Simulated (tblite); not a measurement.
**Dissociation calculation of C2H7FSeSi**

C2H7FSeSi, SMILES C[Se]C(F)[SiH3], computed with GFN1-xTB, R-SCC (tblite 0.8.0).

The geometry comes from this level: GFN2-xTB.

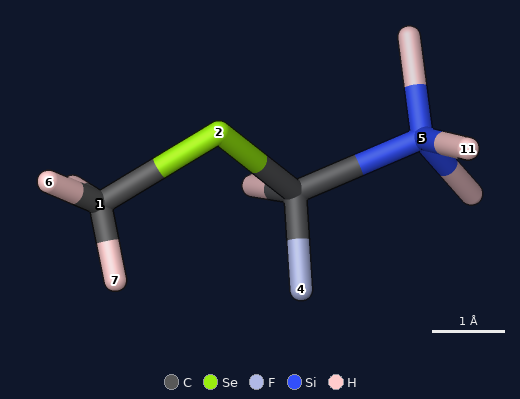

*The structure (stick view, seen at a tilt; atoms are numbered from 1 in the order of the input).*

Bond lengths as drawn: C–F 1.38 Å, C–H 1.09 to 1.10 Å, C–Se 1.95 to 1.97 Å, C–Si 1.93 Å and H–Si 1.46 Å.

Key numbers

| quantity | value |
| --- | --- |
| outcome | converged |
| total energy | −18.333484 hartree |
| basis functions | 44 |
| largest force | 0.683 eV/Å |
| HOMO | −10.65 eV |
| LUMO | −6.01 eV |
| dipole moment | 1.71 D |
| hardware | 1 thread of Intel Xeon @ 2.50GHz (Skylake/Cascade Lake), 189 GiB of memory available, shared host |
| peak memory | 0.069 GiB |

Input (script.py)
```python
import json
import numpy as np
from tblite.interface import Calculator

symbols = ["C", "Se", "C", "F", "Si", "H", "H", "H", "H", "H", "H", "H"]
numbers = np.array([6, 34, 6, 9, 14, 1, 1, 1, 1, 1, 1, 1])
positions = np.array([  # bohr
    [-2.486502, 2.499522, 2.931910],
    [0.928082, 1.387890, 2.073559],
    [0.001002, -0.663974, -0.887415],
    [-1.591055, -2.567287, -0.094864],
    [2.922254, -2.092834, -2.522312],
    [-2.355789, 3.621414, 4.647403],
    [-3.655694, 0.840531, 3.255186],
    [-3.240597, 3.637968, 1.393768],
    [-1.132513, 0.546131, -2.129400],
    [4.394142, 0.042141, -3.474091],
    [4.291190, -3.573189, -0.639313],
    [1.925480, -3.678314, -4.554410],
])

def run(atoms, charge, uhf):
    calculator = Calculator("GFN1-xTB", numbers[atoms], positions[atoms], charge=charge, uhf=uhf)
    calculator.set("verbosity", 0)
    return calculator.singlepoint()

wfn = run(list(range(len(numbers))), 0, 0)
a, b = [0, 1, 2, 3, 4, 5, 6, 7, 8, 9, 11], [10]  # atoms on either side of the bond
channels = [[0, 1, 0, 1], [1, 0, -1, 0]]  # charge and unpaired electrons of a, then of b
print(f"whole molecule: E = {wfn.get('energy'):.8f} Eh")
print("fragment a:", " ".join(symbols[i] for i in a), "  fragment b:", " ".join(symbols[i] for i in b))
de = []
for qa, na, qb, nb in channels:
    ea, eb = run(a, qa, na).get("energy"), run(b, qb, nb).get("energy")
    de.append(float(ea + eb - wfn.get("energy")))
    print(f"a({qa:+d}, {na}) + b({qb:+d}, {nb}): E(a) = {ea:.6f}, E(b) = {eb:.6f} Eh, snapping energy {de[-1] * 2625.4996:.3f} kJ/mol")
out = {k: np.asarray(wfn.get(k)).tolist() for k in ("energy", "gradient", "charges", "dipole", "orbital-energies", "orbital-occupations")}
out.update(symbols=symbols, positions=(positions * 0.529177210903).tolist(), snap=de)
json.dump(out, open("results.json", "w"))
```

Launch command:
```bash
python script.py
```

What the program printed
```
whole molecule: E = -18.33348447 Eh
fragment a: C Se C F Si H H H H H H   fragment b: H
a(+0, 1) + b(+0, 1): E(a) = -17.701951, E(b) = -0.401429 Eh, snapping energy 604.137 kJ/mol
a(+1, 0) + b(-1, 0): E(a) = -17.261105, E(b) = -0.567809 Eh, snapping energy 1324.747 kJ/mol
```

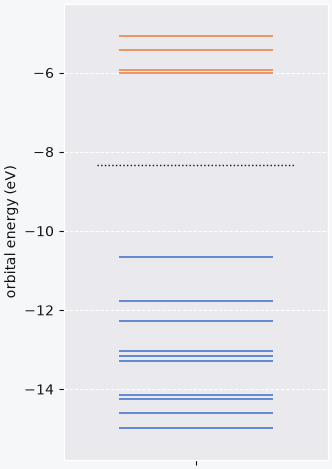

*Orbital energies near the frontier; the dotted line parts filled from empty levels, and levels within 0.02 eV of each other stand side by side.*

Highest filled −10.65 eV, lowest empty −6.01 eV, 4.64 eV apart.

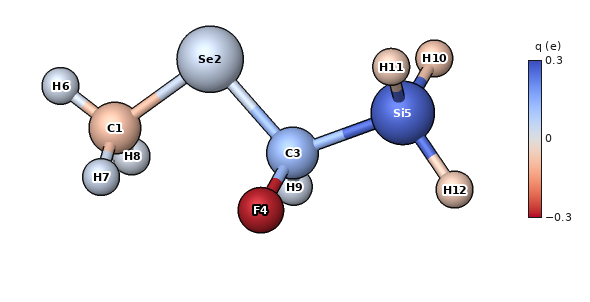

*Mulliken charges, as the colour of each atom (ball-and-stick view, seen at a tilt; atoms are numbered from 1 in the order of the input).*

By element: C −0.08 to +0.12, Se +0.04, F −0.28, Si +0.26 and H −0.07 to +0.04 e.

Time and hardware: the tblite run behind this (12 atoms in its input) took 0.4 s of wall time on one thread of Intel Xeon at 2.5 GHz (Skylake/Cascade Lake). The machine was shared with other jobs.
